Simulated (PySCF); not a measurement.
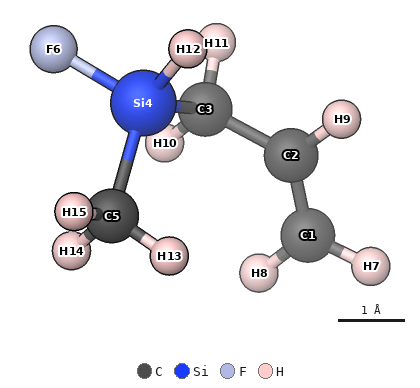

**Figure 1.** The input geometry (ball-and-stick view, seen at an oblique angle; atoms are numbered from 1 in the order of the input).

NMR shielding calculation of C4H9FSi

The run: NMR shielding calculation of C4H9FSi, SMILES C=CC[Si@H](C)F. Method and program: common gauge origin PBE0/pcSseg-1 NMR shielding, non-relativistic, gas phase (PySCF 2.14.0).

Some settings of this run were made unusual or wrong on purpose. The geometry comes from this level: GFN2-xTB. Figures and captions count atoms from 1; the log counts them from 0 in places.

**Input**
```
{"job": {"kind": "nmr", "xc": "PBE0", "basis": "pcSseg-1", "pop": false, "gauge": [0, 0, 50], "scf": {"max_cycle": 59}}, "charge": 0, "multiplicity": 1}
C      2.034198     1.110583     0.201453
C      1.613239    -0.132314     0.053643
C      0.515897    -0.756995     0.842606
Si    -1.072340    -0.981633    -0.188052
C     -1.801411     0.680734    -0.718862
F     -2.142177    -1.702827     0.795591
H      2.822290     1.524020    -0.404470
H      1.607732     1.767624     0.942000
H      2.059292    -0.768220    -0.700020
H      0.297705    -0.145099     1.719866
H      0.840146    -1.735891     1.200669
H     -0.916125    -1.932460    -1.283259
H     -1.114587     1.226956    -1.357899
H     -2.019110     1.307917     0.142064
H     -2.729163     0.545595    -1.267240
```

The first line tells a small driver script what to run in PySCF; the rest is the geometry in Å.

Machine: 1 CPU thread, shared host.

Launch command:
```bash
OMP_NUM_THREADS=1 python <driver script> task.json out
```

**Output**
```
final grid: 116712 points
cycle   1  E = -546.6932014531  dE =  3.885e-01  |g| = 6.547e-01  |ddm| = 3.323e+00
cycle   2  E = -546.6446188699  dE =  4.858e-02  |g| = 8.834e-01  |ddm| = 1.163e+00
cycle   3  E = -546.7773637136  dE = -1.327e-01  |g| = 9.183e-02  |ddm| = 6.948e-01
cycle   4  E = -546.7789096449  dE = -1.546e-03  |g| = 2.544e-02  |ddm| = 8.368e-02
cycle   5  E = -546.7790459798  dE = -1.363e-04  |g| = 6.593e-03  |ddm| = 2.539e-02
cycle   6  E = -546.7790546736  dE = -8.694e-06  |g| = 2.938e-03  |ddm| = 6.790e-03
cycle   7  E = -546.7790568878  dE = -2.214e-06  |g| = 3.185e-04  |ddm| = 2.638e-03
cycle   8  E = -546.7790569139  dE = -2.606e-08  |g| = 1.010e-04  |ddm| = 4.344e-04
cycle   9  E = -546.7790569163  dE = -2.374e-09  |g| = 3.383e-05  |ddm| = 1.075e-04
cycle  10  E = -546.7790569166  dE = -2.856e-10  |g| = 4.252e-06  |ddm| = 3.237e-05
converged SCF energy = -546.7790569166

GIAO shielding tensors (ppm)
atom      isotropic    diamagn.    paramagn.     s11        s22        s33       span
  0 C      122.950     433.580    -310.630   -485.362     92.145    762.065   1247.427
  1 C     -103.476    -216.623     113.147   -459.881   -207.118    356.571    816.452
  2 C      878.872    2086.422   -1207.550    -91.083   1276.264   1451.434   1542.517
  3 Si     115.882     -43.858     159.740    -84.756     43.536    388.868    473.624
  4 C     -185.500    -586.983     401.483   -929.540   -386.818    759.857   1689.397
  5 F      947.569    2271.346   -1323.777   -665.290   1446.132   2061.866   2727.157
  6 H     -273.264   -1774.953    1501.689   -847.518   -409.564    437.289   1284.807
  7 H      470.985    2347.073   -1876.089   -233.363    581.120   1065.196   1298.559
  8 H     -449.002   -2611.054    2162.052   -879.806   -821.319    354.118   1233.924
  9 H     1021.495    4091.072   -3069.577      5.621   1408.992   1649.872   1644.251
 10 H      593.905    2065.074   -1471.169   -357.960    849.291   1290.383   1648.342
 11 H    -1461.034   -3464.617    2003.583  -2552.850  -2226.914    396.663   2949.514
 12 H     -596.152   -2536.075    1939.923  -1243.279   -922.561    377.383   1620.662
 13 H      463.673    2175.301   -1711.628   -436.191    657.198   1170.011   1606.202
 14 H     -562.357   -2299.751    1737.394  -1232.889   -871.246    417.064   1649.953
```

**Outcome**

| quantity | value |
| --- | --- |
| outcome | converged |
| total energy | −546.779057 hartree |
| HOMO | −7.31 eV |
| LUMO | 0.07 eV |
| dipole moment | 1.63 D |
| isotropic shielding, C | −185.5 to 878.9 ppm |
| isotropic shielding, Si | 115.9 ppm |
| isotropic shielding, F | 947.6 ppm |
| isotropic shielding, H | −1461.0 to 1021.5 ppm |
| wall time | 8 s |
| peak memory | 0.73 GiB |

Some settings of this run were drawn to be unusual or wrong; see gauge = [0, 0, 50]. It converged; results that depend on the unusual settings are not reference values.

Hardware used: one thread of Arm Neoverse V2. The machine was shared with other jobs.
